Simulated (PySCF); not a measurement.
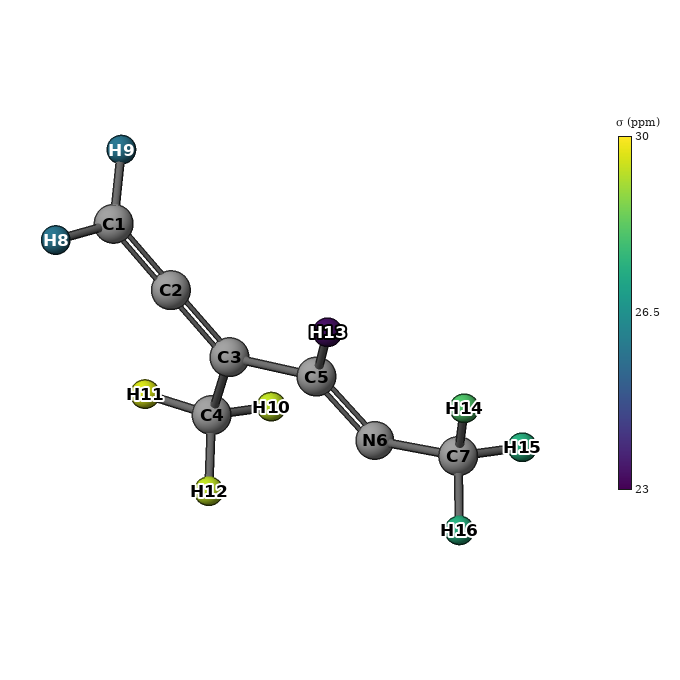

Atoms are coloured by their isotropic NMR shieldings (H only, the others grey). The geometry was computed by an optimisation with PBE0-D3(BJ)/def2-SVP. No frequency run is at hand to confirm it as a minimum. Method: GIAO PBE0/pcSseg-1 NMR shielding, non-relativistic, IEF-PCM acetone (PySCF 2.14.0).

Which H atom is the most shielded (lowest chemical shift)?

H11 (29.54 ppm).

Which H atom is the least shielded (highest chemical shift)?

H13 (23.34 ppm).

How wide is the range of H shifts?

6.20 ppm.

List the isotropic NMR shieldings of the H atoms.

```
atom  σ (ppm)
  H8    25.73
  H9    25.73
 H10    29.31
 H11    29.54
 H12    29.30
 H13    23.34
 H14    28.09
 H15    27.40
 H16    27.42
```

Timing: the PBE0/pcSseg-1 NMR shielding run behind this (16 atoms in its input) took 36 s of wall time on one thread of Arm Neoverse N1, with a peak memory of 0.9 GiB. The host was shared with other jobs.
